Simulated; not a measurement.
## OCH3 on Zr(0001), fcc start, 2x2 cell: work function, bands and core levels

Aim: how the adsorbate changes the work function, the valence spectrum and the core levels in OCH3 on Zr(0001), fcc start, 2x2 cell.

Main program and level: unnamed code; DFT, PBE, plane-wave PAW, default files, scalar-relativistic.

### 1. The starting structure

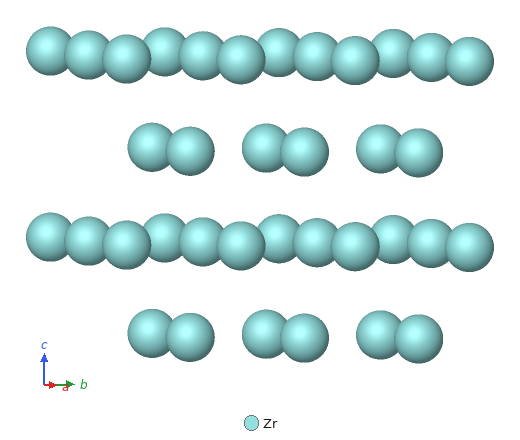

Start, viewed from the side, with the c axis up; zirconium light teal. 2×3×1 cells are drawn. Some periodic images of atoms are drawn too.

The cell holds 4 atoms: 4 Zr. Its edges and angles: a = 3.230 Å, b = 3.230 Å, c = 22.755 Å, α = 90.0°, β = 90.0°, γ = 60.0°. It derives from Zr. Vacuum lies along c.

### 2. The clean face

The clean face is the reference for what the added atoms change.

File input.yaml:

```yaml
crystal:
  lattice:
    - [3.23, 0.0, 0.0]
    - [1.615, 2.7972620542, 0.0]
    - [0.0, 0.0, 22.755]
  atoms:
    - { symbol: Zr, position: [0.0, 0.0, 0.670402109] }
    - { symbol: Zr, position: [0.666666667, 0.666666667, 0.556800703] }
    - { symbol: Zr, position: [0.0, 0.0, 0.443199297] }
    - { symbol: Zr, position: [0.666666667, 0.666666667, 0.329597891] }
kpoints:
  mp_grid: { grid: [18, 18, 1] }
scf:
  occupations: { method: fermi_dirac, width: 0.05 }
  n_extra_bands: 12
hamiltonian:
  xc: pbe
  pseudopotentials: { kind: paw }
output:
  forces: true
  write_potential: true
  volumetric_format: []
  dos:
    projected: true
    de: 0.05
    e_range: [-30, 12]
    method: { smearing: { sigma: 0.1, scheme: gaussian } }
efield:
  axis: 3
  dipole_correction: true
relax:
  f_tol: 0.03
  max_steps: 50
  constraints: [{ sites: [2, 3] }]
```

Run with:

```bash
$ dft run input.yaml --threads 8 --pin off --max-ram 20480MiB --backend cpu --events-out ev --progress --plain --runs-dir out
```

Numbers of over 12 decimals in the logs are rounded to 6 here.

The program printed:

```text
scf.n_extra_bands = 12 over 24 filled bands (N_el = 48.0): the run solves 36 bands
Engine: dft, aarch64-unknown-linux-gnu
Pseudopotentials: kind: paw
Pseudopotential: Zr, paw, valence charge 12, recommended cutoff 420 eV (normal), Zr.paw
Functional definition: PBE
  parameter kappa = 0.804
  parameter beta = 0.066725
  exchange = pbe_x(kappa = kappa, mu = beta*pi^2/3)
  correlation = pbe_c(beta = beta)
Crystal: 4 atoms, lattice volume = 205.595 Å³
Basis set: ecut = 420 eV, 4109 PW (Γ), exchange–correlation on 48×48×320 points (8 copies of the dense FFT grid, shifted against one another)
Bands: 36, of which v1, the nominal top of the filled ones, is band 24 counted from 1 (23 counted from 0)
Symmetry: 6 space group operations
k-points: 37 of 324 (time reversal used)
Non-local potential: Zr, projectors of the file, l = 0: 3, l = 1: 2, l = 2: 2, l = 3: 2
PAW form: soft (Blöchl's): semilocal exchange-correlation on the pseudo side does not see the compensation charge
PAW one-centre angular grid: Zr, 590 points (default); XC on 64 Gauss nodes
Initial density: superposition of atomic densities (neutral atoms: chi_scale 0, normalization atom), corrected by the library's trained network
Initial wavefunctions: pseudopotential atomic-orbital guess
Functional: x = pbe(κ = 0.804, μ = 0.219515), c = pbe(β = 0.066725)
SCF iter   1: F=—  HF=-16733.460048 eV  |F-HF|=—  |Δ(HF+E_count)|=         —  Δρ=5.03e-3  dr2=5.61e-1  ethr=1.77e-3  p=0.000 e·Å  D=6.24e-14 V/Å  ΔV_dip=-0.00 eV  dr2_dipole=1.52e-5  V_vac-E_F(+/−)=4.14/4.14 eV  ⟨swp⟩=5.5  Hψ=5623  notcnv=0  defer=12
efield: sawtooth ramp at fractional position 0.9500 (placed from the atoms, in the widest stretch of the axis that holds none; the zero of the levels goes with the place), width 0.1000; the density the first Hamiltonian is built on has a dipole p = 0.000 e·Å; the dipole correction subtracts the counter field D = 6.24e-14 V/Å, which shifts the + side's vacuum level by -0.00 eV against the − side's; the planar-averaged density in the ramp window peaks in size at 7.5e-5 e/Å³
preconditioner: auto → LDOS  [metal: Δε(μ)=0.020 eV  Ē_g=3.546 eV  σ=0.050 eV  W_gap=0.10  n_scr=14 (ndim 8)  ℏωp=10.4 eV  f_vac=0.462  D(μ)=7.38/eV (n_scr^D=72)  β→1.0]
SCF iter   2: F=—  HF=-16733.448030 eV  |F-HF|=—  |Δ(HF+E_count)|=   1.20e-2  Δρ=1.31e-3  dr2=9.06e-3  ethr=1.17e-3  p=0.000 e·Å  D=1.84e-5 V/Å  ΔV_dip=-0.00 eV  dr2_dipole=1.40e-5  V_vac-E_F(+/−)=4.16/4.16 eV  ⟨swp⟩=1.4  Hψ=1648  notcnv=0  defer=34
SCF iter   3: F=—  HF=-16733.448413 eV  |F-HF|=—  |Δ(HF+E_count)|=   3.84e-4  Δρ=4.71e-4  dr2=3.19e-3  ethr=1.89e-5  p=0.000 e·Å  D=2.74e-6 V/Å  ΔV_dip=-0.00 eV  dr2_dipole=2.42e-7  V_vac-E_F(+/−)=4.17/4.17 eV  ⟨swp⟩=2.4  Hψ=1897  notcnv=0  defer=76
SCF iter   4: F=—  HF=-16733.448494 eV  |F-HF|=—  |Δ(HF+E_count)|=   8.05e-5  Δρ=1.88e-4  dr2=2.17e-4  ethr=6.64e-6  p=-0.000 e·Å  D=-2.79e-6 V/Å  ΔV_dip=0.00 eV  dr2_dipole=1.58e-8  V_vac-E_F(+/−)=4.17/4.17 eV  ⟨swp⟩=1.0  Hψ=1254  notcnv=0  defer=76
iter 5 did not close the SCF: its close was put off for the readings that it lacked (scf_convergence_deferred on its scf_iter line)
SCF iter   5: F=-16733.448502 eV  HF=-16733.448500 eV  |F-HF|=1.80e-6  |Δ(HF+E_count)|=   6.88e-6  Δρ=6.21e-5  dr2=1.18e-5  ethr=4.51e-7  p=-0.000 e·Å  D=-1.94e-6 V/Å  ΔV_dip=0.00 eV  dr2_dipole=9.76e-9  V_vac-E_F(+/−)=4.17/4.17 eV  ⟨swp⟩=2.1  Hψ=1652  notcnv=0  defer=76
SCF iter   6: F=-16733.448506 eV  HF=-16733.448506 eV  |F-HF|=3.81e-7  |Δ(HF+E_count)|=   5.38e-6  Δρ=2.08e-5  dr2=1.88e-6  ethr=2.45e-8  p=-0.000 e·Å  D=-9.51e-7 V/Å  ΔV_dip=0.00 eV  dr2_dipole=1.60e-9  V_vac-E_F(+/−)=4.17/4.17 eV  ⟨swp⟩=12.5  Hψ=10855  notcnv=0
WARN: efield: at this solve's end the planar-averaged density reaches 1.23e-5 e/Å³ inside the ramp window [0.9061, 0.0939] (bound 1e-5 e/Å³); the window's nearer edge stands 5.36 Å from this solve's nearest atom along the axis. Its work functions, free energy, forces, stress, dipole, levels and responses can be off, and this figure does not tell by how much. A short vacuum, a low `basis.ecutwfc` or `basis.ecutrho_ratio` and negative occupations (`scf.occupations.method`) can put density there. See the manual's quickstart, § The vacuum guard
SCF 1 converged in 6 iterations: F = -16733.448506 eV  dr2 = 1.88e-6
  greatest PAW one-centre occupation: 0.996 electrons in one spin orbital (limit 2), on the Zr atom at site 3 (counted from 0), in its partial waves of l = 0
relax step   1: F+E_penalty+E_count = -16733.44850620 eV  Δ(F+E_penalty+E_count) = +0.000e0 eV  max|allowed force component| = 6.210e-1 eV/Å  Δτ_max = 0.0000 Å  (6 SCF iters, dr2 threshold 2.25e-5 eV, accepted)
Initial density: handed on by an earlier stage of this run
Initial wavefunctions: those handed on with the density
SCF iter   1: F=—  HF=-16733.588637 eV  |F-HF|=—  |Δ(HF+E_count)|=         —  Δρ=8.11e-3  dr2=1.67e0  ethr=3.10e-3  p=-0.000 e·Å  D=-1.32e-6 V/Å  ΔV_dip=0.00 eV  dr2_dipole=1.89e-1  V_vac-E_F(+/−)=4.16/4.16 eV  ⟨swp⟩=3.8  Hψ=3386  notcnv=0  defer=66
efield: sawtooth ramp at fractional position 0.9500 (handed on by an earlier solve), width 0.1000; the density the first Hamiltonian is built on has a dipole p = -0.000 e·Å; the dipole correction subtracts the counter field D = -1.32e-6 V/Å, which shifts the + side's vacuum level by +0.00 eV against the − side's; the planar-averaged density in the ramp window peaks in size at 1.3e-5 e/Å³
preconditioner: auto → LDOS  [metal: Δε(μ)=0.012 eV  Ē_g=3.621 eV  σ=0.050 eV  W_gap=0.06  n_scr=14 (ndim 8)  ℏωp=10.4 eV  f_vac=0.468  D(μ)=6.92/eV (n_scr^D=58)  β→1.0]
SCF iter   2: F=—  HF=-16733.496097 eV  |F-HF|=—  |Δ(HF+E_count)|=   9.25e-2  Δρ=4.90e-3  dr2=2.39e-1  ethr=3.10e-3  p=0.011 e·Å  D=1.01e-2 V/Å  ΔV_dip=-0.23 eV  dr2_dipole=4.12e-2  V_vac-E_F(+/−)=3.95/4.18 eV  ⟨swp⟩=2.1  Hψ=2208  notcnv=0  defer=74
SCF iter   3: F=—  HF=-16733.477907 eV  |F-HF|=—  |Δ(HF+E_count)|=   1.82e-2  Δρ=1.97e-3  dr2=5.40e-2  ethr=4.98e-4  p=0.005 e·Å  D=4.81e-3 V/Å  ΔV_dip=-0.11 eV  dr2_dipole=9.21e-3  V_vac-E_F(+/−)=4.08/4.19 eV  ⟨swp⟩=2.6  Hψ=2081  notcnv=0  defer=74
SCF iter   4: F=—  HF=-16733.472884 eV  |F-HF|=—  |Δ(HF+E_count)|=   5.02e-3  Δρ=4.36e-4  dr2=5.42e-3  ethr=1.13e-4  p=0.005 e·Å  D=4.41e-3 V/Å  ΔV_dip=-0.10 eV  dr2_dipole=2.12e-3  V_vac-E_F(+/−)=4.09/4.19 eV  ⟨swp⟩=2.3  Hψ=1855  notcnv=0  defer=74
[...]
SCF iter   3: F=—  HF=-16733.493828 eV  |F-HF|=—  |Δ(HF+E_count)|=   3.51e-3  Δρ=7.23e-4  dr2=4.08e-3  ethr=1.16e-4  p=0.001 e·Å  D=1.27e-3 V/Å  ΔV_dip=-0.03 eV  dr2_dipole=1.04e-4  V_vac-E_F(+/−)=4.16/4.19 eV  ⟨swp⟩=2.0  Hψ=1980  notcnv=0  defer=73
SCF iter   4: F=—  HF=-16733.493109 eV  |F-HF|=—  |Δ(HF+E_count)|=   7.20e-4  Δρ=2.02e-4  dr2=1.56e-4  ethr=8.51e-6  p=0.001 e·Å  D=8.64e-4 V/Å  ΔV_dip=-0.02 eV  dr2_dipole=3.19e-5  V_vac-E_F(+/−)=4.17/4.19 eV  ⟨swp⟩=2.1  Hψ=1970  notcnv=0  defer=75
SCF iter   5: F=-16733.493143 eV  HF=-16733.493151 eV  |F-HF|=8.34e-6  |Δ(HF+E_count)|=   4.28e-5  Δρ=6.62e-5  dr2=1.64e-5  ethr=3.68e-8  p=0.001 e·Å  D=6.28e-4 V/Å  ΔV_dip=-0.01 eV  dr2_dipole=1.21e-6  V_vac-E_F(+/−)=4.17/4.18 eV  ⟨swp⟩=14.5  Hψ=11624  notcnv=0
WARN: efield: at this solve's end the planar-averaged density reaches 1.04e-5 e/Å³ inside the ramp window [0.9048, 0.0927] (bound 1e-5 e/Å³); the window's nearer edge stands 5.39 Å from this solve's nearest atom along the axis. Its work functions, free energy, forces, stress, dipole, levels and responses can be off, and this figure does not tell by how much. A short vacuum, a low `basis.ecutwfc` or `basis.ecutrho_ratio` and negative occupations (`scf.occupations.method`) can put density there. See the manual's quickstart, § The vacuum guard
SCF 3 converged in 5 iterations: F = -16733.493143 eV  dr2 = 1.64e-5
relax step   3: F+E_penalty+E_count = -16733.49314299 eV  Δ(F+E_penalty+E_count) = -2.055e-2 eV  max|allowed force component| = 6.888e-2 eV/Å  Δτ_max = 0.0614 Å  (5 SCF iters, dr2 threshold 1.77e-5 eV, accepted)
SCF iter   1: F=—  HF=-16733.494416 eV  |F-HF|=—  |Δ(HF+E_count)|=         —  Δρ=6.57e-4  dr2=1.44e-2  ethr=2.00e-4  p=0.001 e·Å  D=6.28e-4 V/Å  ΔV_dip=-0.01 eV  dr2_dipole=3.05e-3  V_vac-E_F(+/−)=4.17/4.18 eV  ⟨swp⟩=2.2  Hψ=2245  notcnv=0  defer=72
efield: sawtooth ramp at fractional position 0.9488 (handed on by an earlier solve), width 0.1000; the density the first Hamiltonian is built on has a dipole p = 0.001 e·Å; the dipole correction subtracts the counter field D = 6.28e-4 V/Å, which shifts the + side's vacuum level by -0.01 eV against the − side's; the planar-averaged density in the ramp window peaks in size at 1.0e-5 e/Å³
preconditioner: auto → LDOS  [metal: Δε(μ)=0.013 eV  Ē_g=3.573 eV  σ=0.050 eV  W_gap=0.07  n_scr=14 (ndim 8)  ℏωp=10.4 eV  f_vac=0.465  D(μ)=7.40/eV (n_scr^D=72)  β→1.0]
SCF iter   2: F=—  HF=-16733.493859 eV  |F-HF|=—  |Δ(HF+E_count)|=   5.57e-4  Δρ=3.31e-4  dr2=9.55e-4  ethr=3.00e-5  p=0.001 e·Å  D=1.10e-3 V/Å  ΔV_dip=-0.02 eV  dr2_dipole=1.00e-6  V_vac-E_F(+/−)=4.16/4.18 eV  ⟨swp⟩=1.0  Hψ=1628  notcnv=0  defer=72
SCF iter   3: F=—  HF=-16733.493817 eV  |F-HF|=—  |Δ(HF+E_count)|=   4.19e-5  Δρ=1.34e-4  dr2=1.77e-4  ethr=1.99e-6  p=0.001 e·Å  D=8.84e-4 V/Å  ΔV_dip=-0.02 eV  dr2_dipole=2.48e-6  V_vac-E_F(+/−)=4.16/4.18 eV  ⟨swp⟩=2.1  Hψ=1839  notcnv=0  defer=72
SCF iter   4: F=—  HF=-16733.493796 eV  |F-HF|=—  |Δ(HF+E_count)|=   2.17e-5  Δρ=2.85e-5  dr2=8.64e-6  ethr=3.69e-7  p=0.001 e·Å  D=9.43e-4 V/Å  ΔV_dip=-0.02 eV  dr2_dipole=9.20e-7  V_vac-E_F(+/−)=4.16/4.18 eV  ⟨swp⟩=2.2  Hψ=1732  notcnv=0  defer=72
SCF iter   5: F=—  HF=-16733.493673 eV  |F-HF|=—  |Δ(HF+E_count)|=   1.23e-4  Δρ=8.76e-6  dr2=3.06e-7  ethr=1.80e-8  p=0.001 e·Å  D=9.68e-4 V/Å  ΔV_dip=-0.02 eV  dr2_dipole=3.69e-10  V_vac-E_F(+/−)=4.16/4.18 eV  ⟨swp⟩=1.7  Hψ=1507  notcnv=0  defer=72
SCF iter   6: F=-16733.493673 eV  HF=-16733.493673 eV  |F-HF|=4.30e-9  |Δ(HF+E_count)|=   9.12e-8  Δρ=2.43e-6  dr2=2.10e-8  ethr=2.08e-10  p=0.001 e·Å  D=9.75e-4 V/Å  ΔV_dip=-0.02 eV  dr2_dipole=1.43e-9  V_vac-E_F(+/−)=4.16/4.18 eV  ⟨swp⟩=12.7  Hψ=9096  notcnv=0
WARN: efield: at this solve's end the planar-averaged density reaches 1.02e-5 e/Å³ inside the ramp window [0.9048, 0.0927] (bound 1e-5 e/Å³); the window's nearer edge stands 5.39 Å from this solve's nearest atom along the axis. Its work functions, free energy, forces, stress, dipole, levels and responses can be off, and this figure does not tell by how much. A short vacuum, a low `basis.ecutwfc` or `basis.ecutrho_ratio` and negative occupations (`scf.occupations.method`) can put density there. See the manual's quickstart, § The vacuum guard
SCF 4 converged in 6 iterations: F = -16733.493673 eV  dr2 = 2.10e-8
relax step   4: F+E_penalty+E_count = -16733.49367284 eV  Δ(F+E_penalty+E_count) = -5.298e-4 eV  max|allowed force component| = 2.473e-2 eV/Å  Δτ_max = 0.0110 Å  (6 SCF iters, accepted)
NSCF: frozen V_eff on 37 k-points
the band table was solved once a step of the walk had ended and its energy, with any forces and stress, was formed, with the checks that follow a solve (6172 applications of the Hamiltonian). They found nothing against the state; the energy, forces and stress were not computed again (output.eigenvalues in the input reference)
WARN: The output density's exchange-correlation potential varies sharply where the density is thin. Do not read a vacuum level from v_tot or v_xc, or from such a field of the output density. On a cell that repeats whose density bears no net charge and no dipole along the vacuum's axis use v_es (v_loc + v_h of the components); under efield.dipole_correction with no amplitude use v_es + v_field, which holds any externa [...]
SCF converged after 6 iterations
Free energy (F): -16733.493673 eV
Harris-Foulkes:  -16733.493673 eV  (|F-HF|=4.30e-9)
Internal energy: -16733.434026 eV  (E = F + TS)
E sigma→0 (E₀):  -16733.463850 eV
Entropy (-TS):   -0.059646 eV (-14.912 meV/atom)
Fermi energy:    4.185520 eV
Dipole field:    D = 0.001025 V/Å  (p = 0.001164 e·Å, saw-weighted, corrected)
Work function:   Φ+ = 4.1589 eV   Φ− = 4.1823 eV
Levels:          The Fermi level and band energies are counted from a zero that moves with the ramp; work functions are not
Vacuum region:   at the solve's end the planar-averaged density reaches 1.02e-5 e/Å³ inside the ramp window [0.9048, 0.0927] (bound 1e-5 e/Å³)
--- Per-component energies (eV) ---
  E_band       = -857.750134
  E_kinetic    = 1325.804277
  E_local      = -29614.384330  (includes V_loc(G=0)·N_el)
  E_nonlocal   = 323.541957
  E_hartree    = 14094.149076
  E_xc         = -642.804206
  E_vxc        = -758.561517  (∫ρ·V_xc dr)
  E_paw        = -11816.647275  (= ΣΔE_a)
  E_vpaw       = -322.451349  (= ΣTr[D̂ρ^β])
  E_aug_tail   = 0.000098  (compensation charges beyond the density's cutoff)
  E_efield     = 0.000001  (sawtooth field / dipole correction)
  E_vefield    = -0.001702  (∫n·V_field dr)
  E_ewald      = 9596.906375
  E_smearing   = -0.059646  (= −TS)
  E_closure    = -0.000000  (closes the sum)
  Σ components = -16733.493673   (vs F -16733.493673, Δ=0.00e0)
--- Forces (eV/Å), atoms counted from 1 ---
  atom   1  Zr     0.00000000     0.00000000     0.00304988
  atom   2  Zr     0.00000000    -0.00000000    -0.02473168
  atom   3  Zr     0.00000000     0.00000000    -0.50665383
  atom   4  Zr    -0.00000000     0.00000000     0.52829805
  max |Σ_I F_I| component: 3.76e-5 eV/Å
--- Band table (eV; the first three rows and the last of 37) ---
  k-point 0: bands = [... 20 lower, 3.9329, 4.2358, 4.7262, 4.8150, 4.9547, 4.9547, 5.0520, 5.0520, ... 8 higher]
  k-point 1: bands = [... 20 lower, 3.8917, 4.2370, 4.6202, 4.6880, 4.9041, 5.0092, 5.0217, 5.1219, ... 8 higher]
  k-point 2: bands = [... 20 lower, 3.7568, 4.1526, 4.3788, 4.4838, 4.6935, 4.8426, 5.1105, 5.2078, ... 8 higher]
  k-point 36: bands = [... 20 lower, 3.1487, 3.3630, 3.4368, 4.2308, 4.2468, 4.2951, 4.3473, 4.4526, ... 8 higher]
--- Relaxed structure (4 steps of the walk, 4 accepted, 0 SCFs on fresh bases) ---
  F+E_penalty+E_count = -16733.49367284 eV   max|allowed force component| = 2.473e-2 eV/Å
  atoms:
    - { symbol: Zr, position: [7.259806923507477e-19, 0, 0.667618] }
    - { symbol: Zr, position: [0.666667, 0.666667, 0.560772] }
    - { symbol: Zr, position: [0.0, 0.0, 0.443199] }
    - { symbol: Zr, position: [0.666667, 0.666667, 0.329598] }
```

Elapsed: 8.7 s, on 8 threads of Arm Neoverse V2, shared host; peak memory 0.82 GiB.

The steps of the relaxation:

```tsv
step	energy less that of the first step (eV)	largest force component (eV/Å)
1	0.0000	0.6210
2	-0.0241	0.5316
3	-0.0446	0.0689
4	-0.0452	0.0247
```

The run keeps the 6 symmetry operations that it works with, so distortions that break them were not tested.

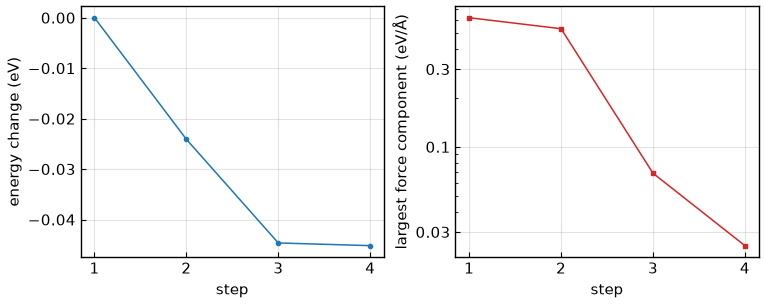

Energy and largest force along the relaxation.

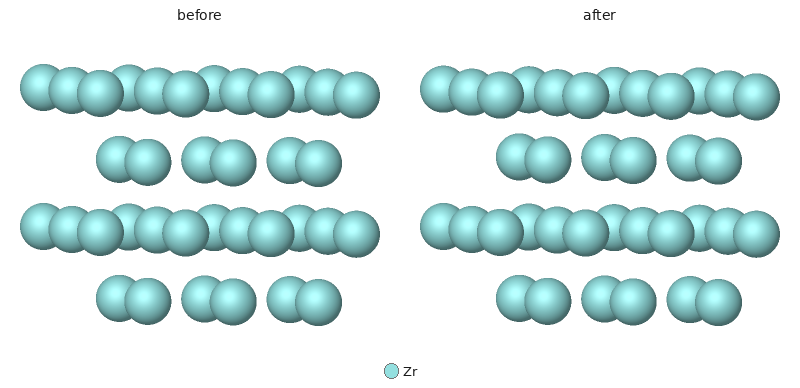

The structure before and after the relaxation, drawn at the same scale.

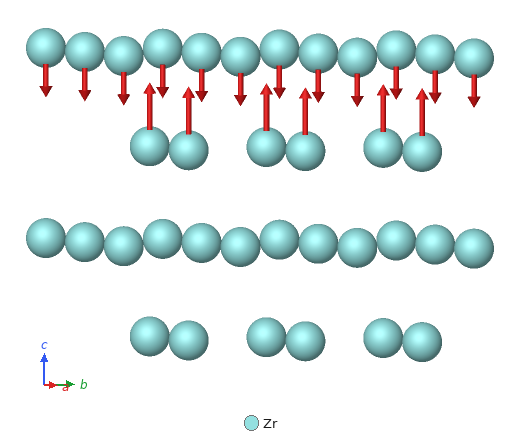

Displacements in the relaxation, exaggerated; the longest in the cell stands for 0.09 Å. 2×3×1 cells are drawn. Some periodic images of atoms are drawn too.

The atoms that moved most (Å):

```tsv
atom	dx	dy	dz	length
Zr2	0.000	0.000	0.090	0.090
Zr1	0.000	0.000	-0.063	0.063
```

The relaxed structure:

```cif
data_structure
_symmetry_space_group_name_H-M 'P 1'
_symmetry_Int_Tables_number 1
_cell_length_a 3.2300
_cell_length_b 3.2300
_cell_length_c 22.7550
_cell_angle_alpha 90.000
_cell_angle_beta 90.000
_cell_angle_gamma 60.000
_cell_volume 205.59
loop_
_atom_site_label
_atom_site_type_symbol
_atom_site_fract_x
_atom_site_fract_y
_atom_site_fract_z
_atom_site_occupancy
Zr1 Zr 0.00000 0.00000 0.66762 1
Zr2 Zr 0.66667 0.66667 0.56077 1
Zr3 Zr 0.00000 0.00000 0.44320 1
Zr4 Zr 0.66667 0.66667 0.32960 1
```

Numbers from this step:

- free energy: -16733.4937 eV
- energy at zero smearing: -16733.4638 eV
- smearing term TS: 0.05965 eV
- Fermi energy: 4.186 eV
- symmetry operations: 6
- zero of energy: Fermi level
- share of occupied states in no projected shell: 0.0069 of the occupied states in the window
- DOS at the Fermi level: 7.377 states/eV/cell
- work function, upper face: 4.159 eV
- work function, lower face: 4.181 eV

The planar mean, electrostatic potential oscillates, so the rows of the table below give means over windows of 2 Å about each position, cut where the curve ends. Its maxima inside the range that stand out by 2 % of the span (Å: eV): 8.8: -0.0689, 11.4: 0.223, 13.9: -1.02. Its minima: 7.5: -18.1, 10.1: -17.9, 12.8: -17.8, 15.2: -18.1.

From the Fermi level. Planar mean, electrostatic potential against z; means over each step:

```tsv
z (Å)	planar mean, electrostatic potential (eV)
0	4.18
2	4.18
4	4.12
6	0.176
8	-9.31
10	-10.4
12	-7.51
14	-7.13
16	-6.64
18	3.88
20	4.16
22	4.16
```

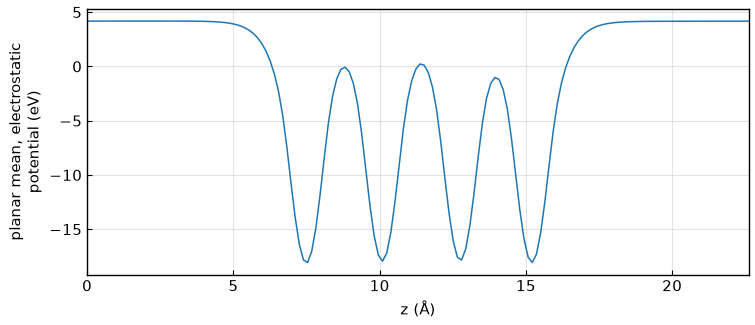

Planar mean, electrostatic potential, plotted against z.

Recipe: projected DOS times atomic cross section and asymmetry factor (unpolarised light, 45° from the beam), occupied states only, Fermi edge at 20 K, a Lorentzian width of 0.2 eV growing by 0 eV per eV of binding energy, and a resolution of 0.35 eV. Each atom is damped by exp[−depth/(λ cos θ)], θ = 30° from the normal, λ from the universal curve. Curves are cut 10 eV under the photon energy, above any shell that the free atom's threshold puts out of reach, or at the lower edge of the window: 11.2 eV at 21.2 eV, 29.1 eV at 40.8 eV, 29.1 eV at 1486.7 eV and 29.1 eV at 5414.7 eV. Matrix elements of the solid and inelastic losses aren't modelled, nor non-dipole terms, which matter above 3 keV.

Share of each shell in the spectrum's area (%), by photon energy:

```tsv
shell	21.2 eV	40.8 eV	1486.7 eV	5414.7 eV
Zr 5s	0.1	0.4	1.1	2.1
Zr 4p	0.0	68.6	87.1	94.2
Zr 4d	99.8	31.0	11.7	3.5
```

At the Fermi level the DOS is 7.38 states/eV a cell, and on the broadened curves Zr 4d holds 86 % of the total there.

(Part 1 of 4 ends here.)

[Logs are printed without paths, hosts, clocks, repeated set-up lines and the standing remarks that a program may print on its own settings, such as how far it seeks lower states.]

[Hosts, paths, dates, database ids (printed as entryN), source tags and the programs' standing remarks are cut or masked in the printed files.]

[Maps of the electrostatic potential energy from the program leave out the sawtooth potential of an applied field or a dipole correction, so their vacuum need not be flat; work functions include it.]
